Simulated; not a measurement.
## F-terminated Sn(111) slab, 1 bilayer: phonon inputs changed

Which inputs matter for the phonons of F-terminated Sn(111) slab, 1 bilayer, and which break the run?

Main program and level: unnamed code; DFT PBE, scalar-relativistic, plane waves, PAW; PAW set soft_1.

### Step 1. The starting structure

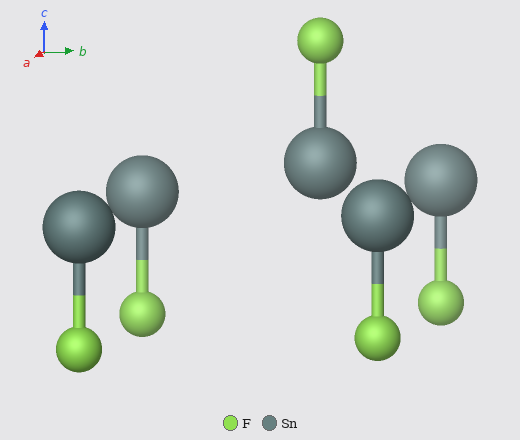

Start, viewed slightly off an axis; fluorine green, tin teal. Some periodic images of atoms are drawn too.

The cell holds 4 atoms: 2 F and 2 Sn. Cell: a = 5.021 Å, b = 5.021 Å, c = 33.474 Å, α = 90.0°, β = 90.0°, γ = 120.0°. Vacuum lies along c.

### Step 2. Modes at Γ

The cell comes from relaxations at this level that are not shown. The zone centre comes first: it holds the modes that light can see, as far as symmetry allows. No field response is asked, since the mesh shows no gap.

input.yaml

```yaml
crystal:
  lattice:
    - [5.021085434, 0.0, 0.0]
    - [-2.510542717, 4.3483875404, 0.0]
    - [0.0, 0.0, 33.473511648]
  atoms:
    - { symbol: F, position: [0.0, 0.0, 0.1998635553] }
    - { symbol: F, position: [0.3333333333, 0.6666666667, 0.3329980753] }
    - { symbol: Sn, position: [0.0, 0.0, 0.2585052223] }
    - { symbol: Sn, position: [0.3333333333, 0.6666666667, 0.2743564083] }
  periodic: [true, true, false]
kpoints:
  mp_grid: { grid: [12, 12, 1] }
hamiltonian:
  xc: pbe
  pseudopotentials: { kind: paw, paw: { folder: soft_1 } }
scf:
  occupations: { method: methfessel_paxton, width: 0.2 }
output:
  eigenvalues: true
phonons:
  method: dfpt
```

Command:

```bash
dft run input.yaml --threads 4 --pin off --max-ram 16384MiB --backend cpu --events-out ev --progress --plain --runs-dir out
```

Numbers of over 12 decimals in the logs are rounded to 6 here.

The log of the run:

```text
Warning: crystal.symmetry: narrowed to the stabiliser of the run's FFT grids — unitary ops 12 → 6. A phonons.method: dfpt run fills in the rows of the dynamical matrix that it does not solve by its symmetry operations, which is exact only for operations that map its FFT grids onto themselves: filled in by any other, the frequencies could depend on the order in which like atoms are typed, or, by more than the grids' own error, on where the crystal sits among the grids' points. Excluded: 6 operations. The run can therefore solve more perturbations, solve them on more k-points, or both, and cost more. [rest of the remark cut]
Engine: dft, aarch64-unknown-linux-gnu
Pseudopotentials: kind: paw
Pseudopotential: F, paw, valence charge 7, recommended cutoff 420 eV (normal), soft_1/F.paw
Pseudopotential: Sn, paw, valence charge 14, recommended cutoff 420 eV (normal), soft_1/Sn.paw
Functional definition: PBE
  parameter kappa = 0.804
  parameter beta = 0.066725
  exchange = pbe_x(kappa = kappa, mu = beta*pi^2/3)
  correlation = pbe_c(beta = beta)
Crystal: 4 atoms, lattice volume = 730.848 Å³
Basis set: ecut = 420 eV, 14397 PW (Γ), exchange–correlation on 72×72×450 points (8 copies of the dense FFT grid, shifted against one another)
Bands: 26, of which v1, the nominal top of the filled ones, is band 21 counted from 1 (20 counted from 0)
Symmetry: 12 space group operations
k-points: 43 of 144 (irreducible under 2 space group operations, time reversal used)
Non-local potential: F, projectors of the file, l = 0: 2, l = 1: 2, l = 2: 1
Non-local potential: Sn, projectors of the file, l = 0: 2, l = 1: 2, l = 2: 2, l = 3: 1
PAW form: soft (Blöchl's): semilocal exchange-correlation on the pseudo side does not see the compensation charge
PAW one-centre angular grid: F, 110 points (default); XC on 64 Gauss nodes
PAW one-centre angular grid: Sn, 590 points (default); XC on 64 Gauss nodes
Initial density: superposition of atomic densities (neutral atoms: chi_scale 0, normalization atom)
Initial wavefunctions: pseudopotential atomic-orbital guess
Functional: x = pbe(κ = 0.804, μ = 0.219515), c = pbe(β = 0.066725)
SCF iter   1: F=—  HF=-13667.567693 eV  |F-HF|=—  |Δ(HF+E_count)|=         —  Δρ=3.12e-2  dr2=8.01e0  ethr=3.10e-3  ⟨swp⟩=9.6  Hψ=6501  notcnv=0
preconditioner: auto → LDOS  [insulator: Δε(μ)=0.520 eV  Ē_g=9.795 eV  σ=0.200 eV  W_gap=0.62  n_scr=72 (ndim 8)  ℏωp=5.8 eV  f_vac=0.814  D(μ)=0.27/eV (n_scr^D=2)  ε∞_Penn≈1.4  β→1.0]
SCF iter   2: F=—  HF=-13678.182891 eV  |F-HF|=—  |Δ(HF+E_count)|=    1.06e1  S|Δr|=    0.00e0  Δρ=1.20e-1  dr2=1.16e2  ethr=3.10e-3  ⟨swp⟩=7.2  Hψ=4221  notcnv=0  defer=39  recentre
SCF iter   3: F=—  HF=-13665.820673 eV  |F-HF|=—  |Δ(HF+E_count)|=    1.24e1  S|Δr|=    0.00e0  Δρ=1.47e-2  dr2=2.30e0  ethr=3.10e-3  ⟨swp⟩=6.1  Hψ=3808  notcnv=0  defer=1
SCF iter   4: F=—  HF=-13665.186997 eV  |F-HF|=—  |Δ(HF+E_count)|=   6.34e-1  S|Δr|=    0.00e0  Δρ=3.28e-3  dr2=8.43e-2  ethr=3.10e-3  ⟨swp⟩=3.5  Hψ=2357  notcnv=0  defer=38
SCF iter   5: F=—  HF=-13665.157873 eV  |F-HF|=—  |Δ(HF+E_count)|=   2.91e-2  S|Δr|=    0.00e0  Δρ=5.95e-4  dr2=4.53e-3  ethr=2.01e-4  ⟨swp⟩=3.8  Hψ=2950  notcnv=0  defer=36
SCF iter   6: F=—  HF=-13665.156127 eV  |F-HF|=—  |Δ(HF+E_count)|=   1.75e-3  S|Δr|=    0.00e0  Δρ=1.55e-4  dr2=7.69e-5  ethr=1.08e-5  ⟨swp⟩=4.0  Hψ=2549  notcnv=0  defer=36
SCF iter   7: F=—  HF=-13665.156148 eV  |F-HF|=—  |Δ(HF+E_count)|=   2.10e-5  S|Δr|=    0.00e0  Δρ=3.58e-5  dr2=8.11e-6  ethr=1.83e-7  ⟨swp⟩=3.3  Hψ=2578  notcnv=0  defer=36
SCF iter   8: F=—  HF=-13665.156149 eV  |F-HF|=—  |Δ(HF+E_count)|=   4.43e-7  S|Δr|=    0.00e0  Δρ=1.67e-5  dr2=1.99e-6  ethr=1.93e-8  ⟨swp⟩=2.6  Hψ=2140  notcnv=0  defer=36
SCF iter   9: F=—  HF=-13665.156073 eV  |F-HF|=—  |Δ(HF+E_count)|=   7.54e-5  S|Δr|=    0.00e0  Δρ=3.35e-6  dr2=2.59e-7  ethr=4.73e-9  ⟨swp⟩=2.8  Hψ=2065  notcnv=0  defer=36
SCF iter  10: F=—  HF=-13665.156073 eV  |F-HF|=—  |Δ(HF+E_count)|=   7.05e-8  S|Δr|=    0.00e0  Δρ=4.17e-7  dr2=3.75e-9  ethr=6.16e-10  ⟨swp⟩=3.7  Hψ=2235  notcnv=0  defer=36
SCF iter  11: F=—  HF=-13665.156073 eV  |F-HF|=—  |Δ(HF+E_count)|=   1.87e-8  S|Δr|=    0.00e0  Δρ=1.16e-7  dr2=6.14e-11  ethr=8.93e-12  ⟨swp⟩=3.3  Hψ=2328  notcnv=0  defer=36
SCF iter  12: F=-13665.156073 eV  HF=-13665.156073 eV  |F-HF|=6.73e-11  |Δ(HF+E_count)|=   1.66e-9  S|Δr|=    0.00e0  Δρ=3.41e-8  dr2=4.93e-12  ethr=1.00e-12  ⟨swp⟩=26.9  Hψ=10947  notcnv=0
SCF 1 converged in 12 iterations: F = -13665.156073 eV  dr2 = 4.93e-12
  greatest PAW one-centre occupation: 0.992 electrons in one spin orbital (limit 2), on the Sn atom at site 3 (counted from 0), in its partial waves of l = 2
DFPT response loops at Γ: preconditioner auto → none (partly filled bands, converged f_vac=0.832); β = 0.50; Broyden in place of MSR1
SCF converged after 12 iterations
Stability not checked: this state was not tested for a lower state beside it, because cold or Methfessel-Paxton smearing, or corrected tetrahedra, fill the levels in a way that the test cannot read (fill_not_monotonic; see scf.lower_state_search)
Free energy (F): -13665.156073 eV
Harris-Foulkes:  -13665.156073 eV  (|F-HF|=6.73e-11)
Internal energy: -13665.156834 eV  (E = F + TS)
E sigma→0 (E₀):  -13665.156264 eV
Entropy (-TS):   0.000761 eV (0.190 meV/atom)
Fermi energy:    -6.875768 eV
Step filling:    the computed levels leave a gap of 0.0000 eV = 0.0 smearing widths at the electron count; against every level under it full and every level over it empty, smearing changes F+E_penalty+E_count by -0.128 meV and its σ→0 estimate by -0.318 meV
--- Per-component energies (eV) ---
  E_band       = -871.939595
  E_kinetic    = 726.920242
  E_local      = -54369.572843  (includes V_loc(G=0)·N_el)
  E_nonlocal   = 463.754686
  E_hartree    = 26727.037700
  E_xc         = -402.812823
  E_vxc        = -353.930542  (∫ρ·V_xc dr)
  E_paw        = -9149.011853  (= ΣΔE_a)
  E_vpaw       = -793.188624  (= ΣTr[D̂ρ^β])
  E_aug_tail   = 0.001979  (compensation charges beyond the density's cutoff)
  E_ewald      = 22338.526078
  E_smearing   = 0.000761  (= −TS)
  E_closure    = 0.000000  (closes the sum)
  Σ components = -13665.156073   (vs F -13665.156073, Δ=0.00e0)
--- Band table (eV; the first three rows and the last of 43) ---
  k-point 0: bands = [... 17 lower, -10.1943, -10.1943, -7.7529, -6.9063, -6.9063, -5.0200, -3.5531, -3.5531, ... 1 higher]
  k-point 1: bands = [... 17 lower, -10.1933, -10.1852, -8.2015, -6.9881, -6.4522, -4.9596, -3.5714, -3.3657, ... 1 higher]
  k-point 2: bands = [... 17 lower, -10.1914, -10.1621, -8.8062, -7.1810, -5.8965, -4.7975, -3.4412, -2.8605, ... 1 higher]
  k-point 42: bands = [... 17 lower, -10.2070, -10.0237, -9.7608, -8.2224, -4.0913, -3.6933, -2.8331, -2.3280, ... 1 higher]
--- Phonons (Γ-DFPT): 8 representative perturbations + reference, on 43 of 144 k-points (Σ response iterations 37) ---
  ASR residual: 1.535e-4 → 0.000e0 eV/Å²; symmetrization residual: 5.115e-6 eV/Å²
  The last average, over the group as it would stand without the narrowing to the FFT grids, took up to 1.088e-5 eV/Å² of the zone centre's force constants
  ASR residual per site (eV/Å²): 9.99e-5 1.53e-4 3.24e-5 6.71e-5
  Γ frequencies (cm⁻¹): 0.00 0.00 0.00 53.23 53.23 83.63 83.63 94.16 169.83 169.83 565.65 578.86
  non-analytic LO–TO correction: not included (Born effective charges unavailable; polar crystals: no LO–TO splitting at Γ)
```

It took 3.6 min on 4 threads of Arm Neoverse V1, shared host; peak memory 3 GiB.

Numbers from this step:

- gap on the k-mesh: 0 eV
- sum-rule residual before enforcement: 1.53e-4 eV/Å²
- point group: -3m
- area per atom: 5.458 Å²
- highest optical mode at the zone centre (no LO-TO term): 578.9 cm⁻¹
- lowest optical zone-centre mode: 53.23 cm⁻¹

Patterns of degenerate modes are one choice out of their space. The modes at Γ (shares of kinetic energy by element, %):

```
mode  frequency (cm⁻¹)  symmetry  F %  Sn %
   1               0.0  acoustic   14    86
   2               0.0  acoustic   14    86
   3               0.0  acoustic   14    86
   4              53.2        Eu   86    14
   5              53.2        Eu   86    14
   6              83.6        Eg   93     7
   7              83.6        Eg   93     7
   8              94.2       A1g   13    87
   9             169.8        Eg    7    93
  10             169.8        Eg    7    93
  11             565.6       A1g   87    13
  12             578.9       A2u   86    14
```

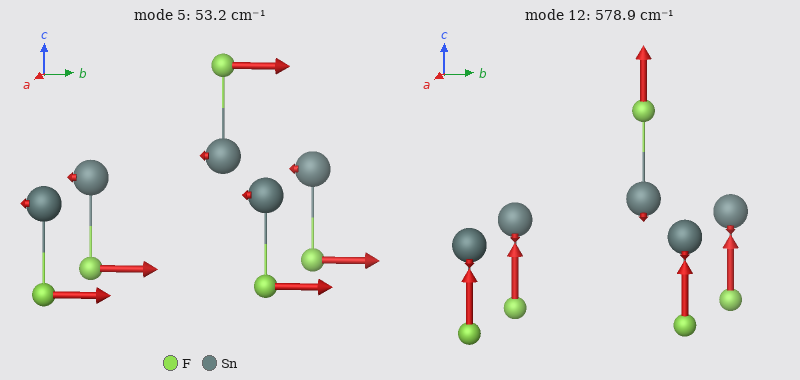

Displacement patterns of modes 5 and 12 at Γ; arrows are exaggerated. Some periodic images of atoms are drawn too.

Before it was imposed, the acoustic sum rule was missed by 1.5e-4 eV/Å². Small misses are needed for a sound result but don't prove that mesh and cutoff are converged. The lowest optical mode is real, 53.2 cm⁻¹.

### Step 3. Phonons on a q mesh

Stability and thermal properties need the whole zone. Linear response on a 3×3×1 q mesh gives force constants as far as a supercell of that size would.

Changes to input.yaml since step 2:

```diff
@@ -22 +22,11 @@
   method: dfpt
+  qmesh: [3, 3, 1]
+  temperatures: { t_max: 1000, t_step: 50 }
+  qpath:
+    path:
+      - [0.0, 0.0, 0.0]
+      - [0.5, 0.0, 0.0]
+      - [0.33333333, 0.33333333, 0.0]
+      - [0.0, 0.0, 0.0]
+    npoints: 10
+  dielectric: false
```

The log of the run:

```text
[...]
Crystal: 4 atoms, lattice volume = 730.848 Å³
Basis set: ecut = 420 eV, 14397 PW (Γ), exchange–correlation on 72×72×450 points (8 copies of the dense FFT grid, shifted against one another)
Bands: 26, of which v1, the nominal top of the filled ones, is band 21 counted from 1 (20 counted from 0)
Symmetry: 12 space group operations
k-points: 19 of 144 (irreducible under 6 space group operations, time reversal used)
[...]
SCF iter   1: F=—  HF=-13667.568075 eV  |F-HF|=—  |Δ(HF+E_count)|=         —  Δρ=3.12e-2  dr2=8.00e0  ethr=3.10e-3  ⟨swp⟩=9.6  Hψ=2872  notcnv=0
[...]
SCF iter  12: F=-13665.156073 eV  HF=-13665.156073 eV  |F-HF|=5.09e-11  |Δ(HF+E_count)|=   1.89e-9  S|Δr|=    0.00e0  Δρ=3.15e-8  dr2=4.59e-12  ethr=1.00e-12  ⟨swp⟩=24.1  Hψ=5084  notcnv=0
SCF 1 converged in 12 iterations: F = -13665.156073 eV  dr2 = 4.59e-12
[...]
NSCF: frozen V_eff on 19 k-points
WARN: eigensolver did not converge in 5 slots of this pass, the one above among them; of largest residual over every band (k=18): 1 band(s) unlocked (lowest unlocked band 25, counted from 0; max residual 3.18e-4 eV among the unlocked bands, 3.18e-4 eV over every band); of lowest unlocked band (k=2): band 25
[...]
DFPT response loops at q = (0, 0, 0) (fractional): preconditioner auto → none (partly filled bands, converged f_vac=0.832); β = 0.50; Broyden in place of MSR1
[...]
SCF converged after 12 iterations
[...]
Free energy (F): -13665.156073 eV
[...]
Internal energy: -13665.156834 eV  (E = F + TS)
E sigma→0 (E₀):  -13665.156264 eV
Entropy (-TS):   0.000761 eV (0.190 meV/atom)
Fermi energy:    -6.875770 eV
[...]
--- Band table (eV; the first three rows and the last of 19) ---
  k-point 0: bands = [... 17 lower, -10.1943, -10.1943, -7.7529, -6.9063, -6.9063, -5.0200, -3.5531, -3.5531, ... 1 higher]
  k-point 1: bands = [... 17 lower, -10.1934, -10.1852, -8.2016, -6.9881, -6.4522, -4.9596, -3.5714, -3.3657, ... 1 higher]
  k-point 2: bands = [... 17 lower, -10.1914, -10.1621, -8.8062, -7.1810, -5.8965, -4.7975, -3.4412, -2.8605, ... 1 higher]
  k-point 18: bands = [... 17 lower, -10.2147, -9.9178, -9.9178, -8.4333, -3.1411, -3.1411, -2.8113, -2.8113, ... 1 higher]
--- Phonons (Γ-DFPT): 8 representative perturbations + reference (Σ response iterations 38) ---
  ASR residual: 8.671e-5 → 0.000e0 eV/Å²; symmetrization residual: 4.871e-6 eV/Å²
[...]
ASR residual per site (eV/Å²): 6.55e-5 3.87e-5 5.21e-5 8.67e-5
[...]
--- Phonons (arbitrary-q DFPT): 3 irreducible q on the 3×3×1 mesh ---
  q = [0.0000, 0.0000, 0.0000] (star 1, of the zone-centre solve; hermiticity 4.74e-7, symmetrization 3.76e-12, taken by the last average 5.27e-7): -0.00 -0.00 -0.00 53.23 53.23 83.63 83.63 94.16 169.83 169.83 565.65 578.86
  q = [0.0000, 0.3333, 0.0000] (star 6, 12 solved perturbations on 78 of 144 k-point pairs; hermiticity 7.85e-7, symmetrization 1.21e-10, taken by the last average 6.23e-7): 11.42 23.26 37.32 52.81 86.73 89.09 92.49 111.73 165.03 174.98 551.49 557.04
  q = [0.3333, 0.3333, 0.0000] (star 2, 8 solved perturbations in 436 linear systems a pass and spin channel, the states on 78 of 144 k-point pairs; hermiticity 5.73e-7, symmetrization 1.12e-7, taken by the last average 6.74e-7): 20.81 20.81 35.07 59.92 91.78 91.78 93.66 130.47 130.47 178.03 550.52 550.52
  sum rule: each row above includes the acoustic sum rule's correction from the zone centre's row sums; it moved no ω² by more than (0.97 cm⁻¹)²
  mesh force constants: q→R imaginary residual 0.00e0; ASR residual 8.671e-5 → 0.000e0 eV/Å²; symmetrization residual 1.832e-15 eV/Å²
  interpolated dispersion: 31 rows × 12 modes
  density of states and harmonic sums: on the 15×15×1 q-mesh, interpolated from the force constants of a 3×3×1 supercell (no non-analytic term)
  largest difference from the sums on the solved wave vectors: F 1.23e-1 eV, S 1.50e-4 and C_V 2.76e-5 eV/K
  zero-point energy: 0.120607 eV/cell   skipped modes (ω ≤ 0): 3   left out of the sums: 1.11e-3 of the cell's modes: C_V's classical limit lies that fraction below 3 k_B per atom; for a crystal, a wire or a layer, F and S can be off by more, and a phonons.interpolated_qmesh denser along its periods is the remedy for the sampling
```

Run time: 17 min. Hardware: 4 threads; peak memory 3.9 GiB.

This step gave:

```yaml
sum_rule_residual_before_enforcement: 8.67e-5 eV/Å²
lowest_frequency_on_the_path: 0 cm⁻¹
highest_frequency_on_the_path_or_at_a_solved_wavevector: 578.9 cm⁻¹
mean_frequency: 162.2 cm⁻¹
lowest_mode_on_the_q_mesh_acoustic_modes_at_gamma_apart: 11.42 cm⁻¹
zero_point_energy_per_atom: 30.15 meV
heat_capacity_at_300_k: 22.75 J/(mol atoms K)
vibrational_entropy_at_300_k: 47.04 J/(mol atoms K)
edges_of_the_widest_gap_between_branches_on_path_and_mesh: 178, 548.5 cm⁻¹
```

Frequencies (cm⁻¹) solved at each irreducible wavevector; negative means imaginary. Frequencies by wavevector, by row:

```
q in reciprocal lattice units  star  mode 1  mode 2  mode 3  mode 4  mode 10  mode 11  mode 12
                        0 0 0     1       0       0       0    53.2    169.8    565.6    578.9
                   0 0.3333 0     6    11.4    23.3    37.3    52.8      175    551.5      557
              0.3333 0.3333 0     2    20.8    20.8    35.1    59.9      178    550.5    550.5
```

Symmetry leaves 3 wavevectors to solve. The lowest mode among them, the acoustic zeros apart, lies at q = (0, 0.333, 0) and is real, 11.4 cm⁻¹.

### Step 4. Test: Raman by displacements

The change under test: Raman by displacements. Against the base run the input also has a cap on SCF iterations.

This step: DFT PBE, scalar-relativistic, plane waves, PAW.

input.yaml, the sections that differ from step 3:

```yaml
scf:
  occupations: { method: methfessel_paxton, width: 0.2 }
  max_iter: 90
phonons:
  method: fd
  supercell: [1, 1, 1]
  raman: true
# crystal, kpoints, hamiltonian, output: as in step 3
```

The log of the run:

```text
Error: invalid value for `phonons.raman`: set with method: fd — Raman tensors are formed of the response to a field inside a basis, which finite displacements do not solve; remove raman or use method: dfpt
```

Elapsed: 0.02 s, on 4 threads; peak memory 0.033 GiB.

The program refused the input before any cycle.

The program's message: “Error: invalid value for `phonons.raman`: set with method: fd — Raman tensors are formed of the response to a field inside a basis, which finite displacements do not solve; remove raman or use method: …”

The fault put into the input: Raman tensors asked of finite displacements.

[end of part 1 of 2]

[Logs are printed without paths, hosts, clocks, repeated set-up lines and the standing remarks that a program may print on its own settings, such as how far it seeks lower states.]

[Hosts, paths, dates, database ids (printed as entryN), source tags and the programs' standing remarks are cut or masked in the printed files.]
